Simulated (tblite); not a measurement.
# Run report: C2H4S (charge +1), frequency calculation

C2H4S, charge +1, multiplicity 2, computed with GFN2-xTB harmonic vibrations, gas phase (tblite 0.8.0).

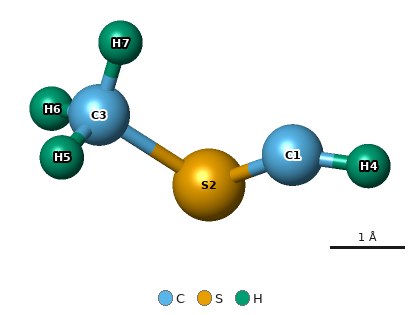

The structure (ball-and-stick view, seen at a tilt; atoms are numbered from 1 in the order of the input). Bond lengths as drawn: C–H 1.07 to 1.09 Å and C–S 1.56 to 1.84 Å.

## Summary

| quantity | value |
| --- | --- |
| outcome | converged |
| total energy | −243.9064 eV |
| zero-point energy | 30.5610 kcal/mol |
| hardware | 1 CPU thread, shared host |
| peak memory | 0.33 GiB |

## The input
```
{"job": {"kind": "ir", "xc": "GFN2-xTB", "basis": "xTB"}, "charge": 1, "multiplicity": 2}
C      1.077103     0.411372     0.487118
S      0.157482     0.312588    -0.764160
C     -1.514745    -0.105911    -0.123590
H      2.072955     0.593330     0.833929
H     -1.574234    -1.188333    -0.026082
H     -2.229652     0.235663    -0.868152
H     -1.683952     0.376461     0.834479
```

The first line tells a small driver script what to run in tblite; the rest is the geometry in Å.

Run as:
```bash
OMP_NUM_THREADS=1 python <driver script> task.json out
```

## Output
```
mode    cm-1     km/mol
  1     -35.6      0.22
  2     275.4      3.61
  3     500.5     58.19
  4     644.6     21.13
  5     649.4     33.79
  6     866.9      2.22
  7     911.5     10.46
  8    1195.4      0.03
  9    1279.7      8.88
 10    1363.1     28.94
 11    1378.3     30.71
 12    3027.6     36.62
 13    3047.6     23.67
 14    3064.1     15.40
 15    3137.8    140.93
ZPE 127.866  H(298)-E 142.958  G(298)-E 55.890 kJ/mol  S 292.03 J/(mol K)
```

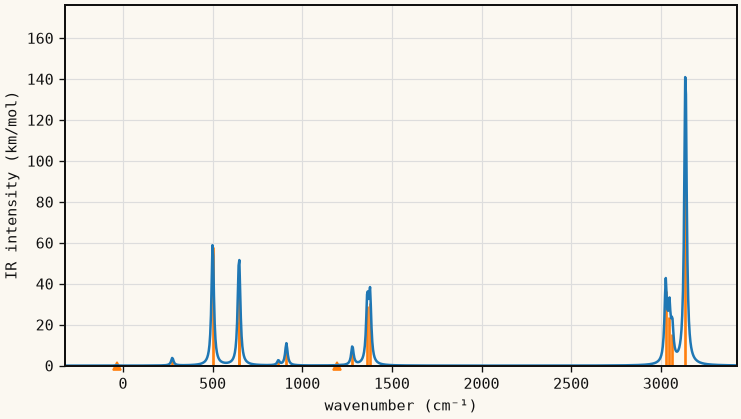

Harmonic infrared spectrum, unscaled: sticks (degenerate modes added up, dark ones marked on the axis) with a Lorentzian envelope of 16 cm⁻¹ full width, scaled to the tallest stick; imaginary modes are drawn at negative wavenumbers. 15 modes from 36i to 3138 cm⁻¹, 1 imaginary beyond 8i (36i cm⁻¹): not a clean minimum; so soft a mode can be a shallow saddle, an incomplete relaxation or noise of the force constants. The strongest line is at 3138 cm⁻¹ (141 km/mol). All modes, in cm⁻¹ (km/mol): 36i (0.2), 275 (3.6), 500 (58), 645 (21), 649 (34), 867 (2.2), 912 (10.5), 1195 (0.0), 1280 (8.9), 1363 (29), 1378 (31), 3028 (37), 3048 (24), 3064 (15.4), 3138 (141).

A run of the GFN2-xTB harmonic vibrations calculation behind this (7 atoms in its input) took 0.12 s of wall time on one thread of Arm Neoverse V1. The machine was shared, so the time is rough.
